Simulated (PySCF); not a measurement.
# C₄MnN₄O₂ (-3): ligand-field states

Aim: compute the ligand-field states of C₄MnN₄O₂ (-3) (`N#[C][Mn-3](=[O])(=[O])([C]#N)([C]#N)[C]#N`).

Computed with PySCF 2.14.0 and routines of our own; the level stands in each step. Atoms count from 0.

## 1. The starting structure

11 atoms, charge -3, states of the metal's open shell are computed; geometry from: GFN2-xTB.

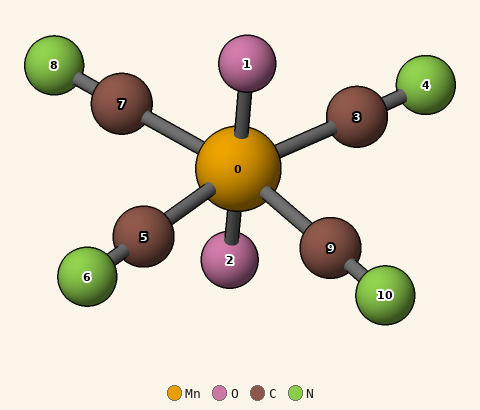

The starting geometry (manganese amber, oxygen pink, carbon brown, nitrogen green); sticks join atoms by distance alone.

## 2. Ligand-field states: state-averaged CASSCF in acetonitrile

Job settings and geometry (Å):

```
{"job": {"kind": "lf", "basis": {"metal": "x2c-TZVPall", "ligand": "x2c-SVPall"}, "nevpt": true, "tol": 5, "solvent": "acetonitrile"}, "charge": -3, "metal": "Mn", "open_shell": "d2"}
Mn     0.000000     0.000000     0.000000
O      0.102060     0.101519     1.753117
O      0.101539     0.102322    -1.758488
C      1.958040    -0.276921     0.002778
N      3.110019    -0.420501     0.014795
C     -1.943493    -0.166137     0.001820
N     -3.099785    -0.266098     0.009049
C     -0.277057     1.958158    -0.008031
N     -0.420645     3.110137    -0.019966
C     -0.166242    -1.943373    -0.007376
N     -0.266193    -3.099666    -0.014705
```

Level: state-averaged CASSCF of the metal d shell, SC-NEVPT2 on the averaged canonical orbitals, state-interaction spin-orbit coupling.

The run is started by

```console
> OMP_NUM_THREADS=1 python lf_run.py task.json out
```

The driver reads the jobs from task.json and runs them one after another.

Standard output:

```text
basis functions 188, electrons 96, active (2e, 5o)
stage 1: DIIS on the effective Fock matrix, level shift 0.30
cycle   1  E = -1667.2234110278  dE = -1.667e+03  max|g| = 3.244e+00
cycle   2  E = -1673.4921823009  dE = -6.269e+00  max|g| = 1.026e+00
cycle   3  E = -1674.5430739379  dE = -1.051e+00  max|g| = 1.912e+00
cycle   4  E = -1673.9830364111  dE =  5.600e-01  max|g| = 1.648e+00
cycle   5  E = -1674.2131594984  dE = -2.301e-01  max|g| = 1.440e+00
cycle   6  E = -1674.9906665004  dE = -7.775e-01  max|g| = 7.862e-01
cycle   7  E = -1673.3180370669  dE =  1.673e+00  max|g| = 1.774e+00
cycle   8  E = -1673.2218092268  dE =  9.623e-02  max|g| = 2.097e+00
cycle   9  E = -1673.4270647097  dE = -2.053e-01  max|g| = 2.042e+00
cycle  10  E = -1673.9006256759  dE = -4.736e-01  max|g| = 1.851e+00
cycle  11  E = -1674.4879821372  dE = -5.874e-01  max|g| = 1.411e+00
...
cycle  81  E = -1675.9999014344  dE = -7.848e-08  max|g| = 7.402e-05
cycle  82  E = -1675.9999014914  dE = -5.699e-08  max|g| = 5.497e-05
cycle  83  E = -1675.9999015246  dE = -3.319e-08  max|g| = 4.669e-05
cycle  84  E = -1675.9999015518  dE = -2.717e-08  max|g| = 3.532e-05
cycle  85  E = -1675.9999015689  dE = -1.713e-08  max|g| = 2.635e-05
cycle  86  E = -1675.9999015770  dE = -8.030e-09  max|g| = 1.812e-05
cycle  88  E = -1675.9999015786  dE = -1.604e-09  max|g| = 3.656e-05
cycle  89  E = -1675.9999015813  dE = -2.688e-09  max|g| = 1.815e-05
cycle  90  E = -1675.9999015838  dE = -2.539e-09  max|g| = 1.170e-05
cycle  91  E = -1675.9999015852  dE = -1.441e-09  max|g| = 1.055e-05
cycle  92  E = -1675.9999015872  dE = -1.963e-09  max|g| = 7.456e-06
converged average energy = -1675.9999015872

 mult deg   label        CASSCF/cm-1   NEVPT2/cm-1
   1   1   1Eg                 0.0           0.0
   3   1   3T1g           -64370.8      219648.0
   1   1   1T2g           -47033.3      221286.6
   1   1   1T2g           -68034.7      223543.6
   3   1   3T1g           -71895.8      225552.1
   3   1   3T1g           -64229.3      241409.0
   1   1   1T2g           -52248.4      243458.4
   1   1   1T2g           -40062.4      248352.8
   1   1   1Eg            -52834.2      251198.6
   3   1   3T2g           -45531.6      251881.4
   1   1   1T1g           -34266.2      252745.6
   1   1   1T2g           -41712.7      252983.2
   3   1   3T1g           -37467.9      254163.6
   3   1   3T2g           -41882.8      265817.0
   3   1   3T2g           -43278.2      268090.9
   3   1   3T1g           -33466.8      273415.3
   3   1   3T1g           -32307.2      274272.8
   1   1   1T1g           -25486.3      275768.8
   1   1   1T1g           -33264.5      277348.7
   1   1   1T2g           -24165.1      280825.1
   1   1   1T2g           -30667.7      281533.4
   3   1   3A2g           -19600.3      295496.3
   1   1   1Eg            -11226.1      297160.1
   1   1   1A1g            14947.3      301232.5
   1   1   1Eg             -6262.6      307056.8

spin-orbit levels / cm-1
      0.00  x1  1Eg 1.00
 219634.64  x1  3T1g 1.00
 219638.99  x1  3T1g 1.00
 219640.41  x1  3T1g 1.00
 221285.25  x1  1T2g 1.00
 223545.74  x1  1T2g 1.00
 225548.17  x1  3T1g 1.00
 225552.58  x1  3T1g 1.00
 225554.09  x1  3T1g 1.00
 241399.14  x1  3T1g 1.00
 241403.84  x1  3T1g 1.00
 241404.91  x1  3T1g 1.00
 243451.59  x1  1T2g 1.00
 248357.06  x1  1T2g 1.00
 251188.23  x1  1Eg 1.00
 251857.47  x1  3T2g 0.98
 251885.31  x1  3T2g 1.00
 251886.92  x1  3T2g 1.00
 252746.95  x1  1T1g 1.00
 252999.60  x1  1T2g 0.97
 254163.37  x1  3T1g 1.00
 254165.01  x1  3T1g 1.00
 254177.30  x1  3T1g 0.99
 265815.50  x1  3T2g 1.00
 265816.75  x1  3T2g 1.00
 265817.16  x1  3T2g 1.00
 268088.10  x1  3T2g 1.00
 268088.79  x1  3T2g 1.00
 268090.17  x1  3T2g 1.00
 273410.85  x1  3T1g 1.00
```

Run time: 72 s. Hardware: 1 thread of Arm Neoverse N1, shared host; peak memory 0.49 GiB.

Warnings kept with the result: an active orbital is not mainly the metal shell.

An active orbital is only 20 % metal, under the run's own bar for a metal shell, so levels, ζ, ground spin and magnetism of this run may not be those of the metal's shell and are not read here.

## 3. Ligand-field states: state-averaged CASSCF (nevpt False) in acetonitrile

Settings changed since step 2:

```diff
@@ -1,2 +1,2 @@
-{"job": {"kind": "lf", "basis": {"metal": "x2c-TZVPall", "ligand": "x2c-SVPall"}, "nevpt": true, "tol": 5, "solvent": "acetonitrile"}, "charge": -3, "metal": "Mn", "open_shell": "d2"}
+{"job": {"kind": "lf", "basis": {"metal": "x2c-TZVPall", "ligand": "x2c-SVPall"}, "nevpt": false, "tol": 5, "solvent": "acetonitrile"}, "charge": -3, "metal": "Mn", "open_shell": "d2"}
 Mn     0.000000     0.000000     0.000000
```

Method: state-averaged CASSCF of the metal d shell, state-interaction spin-orbit coupling.

Standard output:

```text
basis functions 188, electrons 96, active (2e, 5o)
stage 1: DIIS on the effective Fock matrix, level shift 0.30
cycle   1  E = -1667.2234110278  dE = -1.667e+03  max|g| = 3.244e+00
cycle   2  E = -1673.4921823009  dE = -6.269e+00  max|g| = 1.026e+00
cycle   3  E = -1674.5430739379  dE = -1.051e+00  max|g| = 1.912e+00
cycle   4  E = -1673.9830364111  dE =  5.600e-01  max|g| = 1.648e+00
cycle   5  E = -1674.2131594984  dE = -2.301e-01  max|g| = 1.440e+00
cycle   6  E = -1674.9906665004  dE = -7.775e-01  max|g| = 7.862e-01
cycle   7  E = -1673.3180370669  dE =  1.673e+00  max|g| = 1.774e+00
cycle   8  E = -1673.2218092268  dE =  9.623e-02  max|g| = 2.097e+00
cycle   9  E = -1673.4270647097  dE = -2.053e-01  max|g| = 2.042e+00
cycle  10  E = -1673.9006256759  dE = -4.736e-01  max|g| = 1.851e+00
cycle  11  E = -1674.4879821372  dE = -5.874e-01  max|g| = 1.411e+00
...
cycle  81  E = -1675.9999014344  dE = -7.848e-08  max|g| = 7.402e-05
cycle  82  E = -1675.9999014914  dE = -5.699e-08  max|g| = 5.497e-05
cycle  83  E = -1675.9999015246  dE = -3.319e-08  max|g| = 4.669e-05
cycle  84  E = -1675.9999015518  dE = -2.717e-08  max|g| = 3.532e-05
cycle  85  E = -1675.9999015689  dE = -1.713e-08  max|g| = 2.635e-05
cycle  86  E = -1675.9999015770  dE = -8.030e-09  max|g| = 1.812e-05
cycle  88  E = -1675.9999015786  dE = -1.604e-09  max|g| = 3.656e-05
cycle  89  E = -1675.9999015813  dE = -2.688e-09  max|g| = 1.815e-05
cycle  90  E = -1675.9999015838  dE = -2.539e-09  max|g| = 1.170e-05
cycle  91  E = -1675.9999015852  dE = -1.441e-09  max|g| = 1.055e-05
cycle  92  E = -1675.9999015872  dE = -1.963e-09  max|g| = 7.456e-06
converged average energy = -1675.9999015872

 mult deg   label        CASSCF/cm-1   NEVPT2/cm-1
   3   1   3T1g                0.0
   1   1   1T2g             3861.1
   3   1   3T1g             7525.0
   3   1   3T1g             7666.5
   1   1   1Eg             19061.5
   1   1   1T2g            19647.4
   1   1   1T2g            24862.4
   3   1   3T2g            26364.1
   3   1   3T2g            28617.6
   3   1   3T2g            30012.9
   1   1   1T2g            30183.1
   1   1   1T2g            31833.3
   3   1   3T1g            34427.8
   1   1   1T1g            37629.6
   3   1   3T1g            38429.0
   1   1   1T1g            38631.2
   3   1   3T1g            39588.6
   1   1   1T2g            41228.1
   1   1   1T1g            46409.4
   1   1   1T2g            47730.7
   3   1   3A2g            52295.5
   1   1   1Eg             60669.7
   1   1   1Eg             65633.1
   1   1   1Eg             71895.8
   1   1   1A1g            86843.1

spin-orbit levels / cm-1
      0.00  x1  3T1g 1.00
      0.65  x1  3T1g 1.00
      2.55  x1  3T1g 1.00
   3856.61  x1  1T2g 1.00
   7497.22  x1  3T1g 0.83 3T1g 0.17
   7506.20  x1  3T1g 0.84 3T1g 0.15
   7533.09  x1  3T1g 1.00
   7670.75  x1  3T1g 1.00
   7700.49  x1  3T1g 0.83 3T1g 0.17
   7701.37  x1  3T1g 0.84 3T1g 0.16
  19061.10  x1  1Eg 1.00
  19638.98  x1  1T2g 1.00
  24852.25  x1  1T2g 0.99
  26376.26  x1  3T2g 1.00
  26376.78  x1  3T2g 1.00
  26378.06  x1  3T2g 0.99
  28624.54  x1  3T2g 1.00
  28625.95  x1  3T2g 1.00
  28634.33  x1  3T2g 1.00
  30022.03  x1  3T2g 1.00
  30023.46  x1  3T2g 1.00
  30023.92  x1  3T2g 0.99
  30198.75  x1  1T2g 0.99
  31845.08  x1  1T2g 1.00
  34434.92  x1  3T1g 1.00
  34436.79  x1  3T1g 1.00
  34440.43  x1  3T1g 1.00
  37636.28  x1  1T1g 1.00
  38379.78  x1  3T1g 0.82 1T1g 0.18
  38442.59  x1  3T1g 1.00
```

It took 68 s on 1 thread of Arm Neoverse N1, shared host; peak memory 0.54 GiB.

Warnings kept with the result: an active orbital is not mainly the metal shell.

An active orbital is only 37 % metal, under the run's own bar for a metal shell, so levels, ζ, ground spin and magnetism of this run may not be those of the metal's shell and are not read here.

## 4. Ligand-field states: state-averaged CASSCF (freeze False) in acetonitrile

Settings changed since step 3:

```diff
@@ -1,2 +1,2 @@
-{"job": {"kind": "lf", "basis": {"metal": "x2c-TZVPall", "ligand": "x2c-SVPall"}, "nevpt": false, "tol": 5, "solvent": "acetonitrile"}, "charge": -3, "metal": "Mn", "open_shell": "d2"}
+{"job": {"kind": "lf", "basis": {"metal": "x2c-TZVPall", "ligand": "x2c-SVPall"}, "nevpt": true, "tol": 5, "solvent": "acetonitrile", "freeze": false}, "charge": -3, "metal": "Mn", "open_shell": "d2"}
 Mn     0.000000     0.000000     0.000000
```

Level: state-averaged CASSCF of the metal d shell, SC-NEVPT2 on the averaged canonical orbitals, state-interaction spin-orbit coupling.

Standard output:

```text
basis functions 188, electrons 96, active (2e, 5o)
stage 1: DIIS on the effective Fock matrix, level shift 0.30
cycle   1  E = -1667.2234110278  dE = -1.667e+03  max|g| = 3.244e+00
cycle   2  E = -1673.4921823009  dE = -6.269e+00  max|g| = 1.026e+00
cycle   3  E = -1674.5430739379  dE = -1.051e+00  max|g| = 1.912e+00
cycle   4  E = -1673.9830364111  dE =  5.600e-01  max|g| = 1.648e+00
cycle   5  E = -1674.2131594984  dE = -2.301e-01  max|g| = 1.440e+00
cycle   6  E = -1674.9906665004  dE = -7.775e-01  max|g| = 7.862e-01
cycle   7  E = -1673.3180370669  dE =  1.673e+00  max|g| = 1.774e+00
cycle   8  E = -1673.2218092268  dE =  9.623e-02  max|g| = 2.097e+00
cycle   9  E = -1673.4270647097  dE = -2.053e-01  max|g| = 2.042e+00
cycle  10  E = -1673.9006256759  dE = -4.736e-01  max|g| = 1.851e+00
cycle  11  E = -1674.4879821372  dE = -5.874e-01  max|g| = 1.411e+00
...
cycle  81  E = -1675.9999014344  dE = -7.848e-08  max|g| = 7.402e-05
cycle  82  E = -1675.9999014914  dE = -5.699e-08  max|g| = 5.497e-05
cycle  83  E = -1675.9999015246  dE = -3.319e-08  max|g| = 4.669e-05
cycle  84  E = -1675.9999015518  dE = -2.717e-08  max|g| = 3.532e-05
cycle  85  E = -1675.9999015689  dE = -1.713e-08  max|g| = 2.635e-05
cycle  86  E = -1675.9999015770  dE = -8.030e-09  max|g| = 1.812e-05
cycle  88  E = -1675.9999015786  dE = -1.604e-09  max|g| = 3.656e-05
cycle  89  E = -1675.9999015813  dE = -2.688e-09  max|g| = 1.815e-05
cycle  90  E = -1675.9999015838  dE = -2.539e-09  max|g| = 1.170e-05
cycle  91  E = -1675.9999015852  dE = -1.441e-09  max|g| = 1.055e-05
cycle  92  E = -1675.9999015872  dE = -1.963e-09  max|g| = 7.456e-06
converged average energy = -1675.9999015872

 mult deg   label        CASSCF/cm-1   NEVPT2/cm-1
   1   1   1Eg                 0.0           0.0
   3   1   3T1g           -64370.8      219800.2
   1   1   1T2g           -47033.3      221481.2
   1   1   1T2g           -68034.7      223726.9
   3   1   3T1g           -71895.8      225748.4
   3   1   3T1g           -64229.3      241789.8
   1   1   1T2g           -52248.4      243814.8
   1   1   1T2g           -40062.4      248559.9
   1   1   1Eg            -52834.2      251572.1
   3   1   3T2g           -45531.6      252101.1
   1   1   1T1g           -34266.2      252890.1
   1   1   1T2g           -41712.7      253247.1
   3   1   3T1g           -37467.9      254300.6
   3   1   3T2g           -41882.8      266196.9
   3   1   3T2g           -43278.2      268491.6
   3   1   3T1g           -33466.8      273758.6
   3   1   3T1g           -32307.2      274598.3
   1   1   1T1g           -25486.3      276136.7
   1   1   1T1g           -33264.5      277770.6
   1   1   1T2g           -24165.1      281161.4
   1   1   1T2g           -30667.7      281918.5
   3   1   3A2g           -19600.3      295887.7
   1   1   1Eg            -11226.1      297532.8
   1   1   1A1g            14947.3      301465.5
   1   1   1Eg             -6262.6      307425.7

spin-orbit levels / cm-1
      0.00  x1  1Eg 1.00
 219786.99  x1  3T1g 1.00
 219791.21  x1  3T1g 1.00
 219792.62  x1  3T1g 1.00
 221479.76  x1  1T2g 1.00
 223729.01  x1  1T2g 1.00
 225744.39  x1  3T1g 1.00
 225748.76  x1  3T1g 1.00
 225750.28  x1  3T1g 1.00
 241779.84  x1  3T1g 1.00
 241784.65  x1  3T1g 1.00
 241785.73  x1  3T1g 1.00
 243807.95  x1  1T2g 1.00
 248564.24  x1  1T2g 1.00
 251561.03  x1  1Eg 0.99
 252078.21  x1  3T2g 0.98
 252105.03  x1  3T2g 1.00
 252107.31  x1  3T2g 0.99
 252891.38  x1  1T1g 1.00
 253261.00  x1  1T2g 0.96
 254300.37  x1  3T1g 1.00
 254302.03  x1  3T1g 1.00
 254315.85  x1  3T1g 0.99
 266195.38  x1  3T2g 1.00
 266196.64  x1  3T2g 1.00
 266197.04  x1  3T2g 1.00
 268488.76  x1  3T2g 1.00
 268489.46  x1  3T2g 1.00
 268490.89  x1  3T2g 1.00
 273754.23  x1  3T1g 1.00
```

It took 73 s on 1 thread of Arm Neoverse N1, shared host; peak memory 0.54 GiB.

Warnings kept with the result: an active orbital is not mainly the metal shell.

An active orbital is only 20 % metal, under the run's own bar for a metal shell, so levels, ζ, ground spin and magnetism of this run may not be those of the metal's shell and are not read here.

## 5. Outcome

| quantity | value |
| --- | --- |
| ligand-field states | no level gives a usable value |

In words: Steps 2, 3, 4 are set aside: its active space failed the test for the metal's shell. The geometry comes from tight binding, which is rough for metal atoms, and these values hang on it.
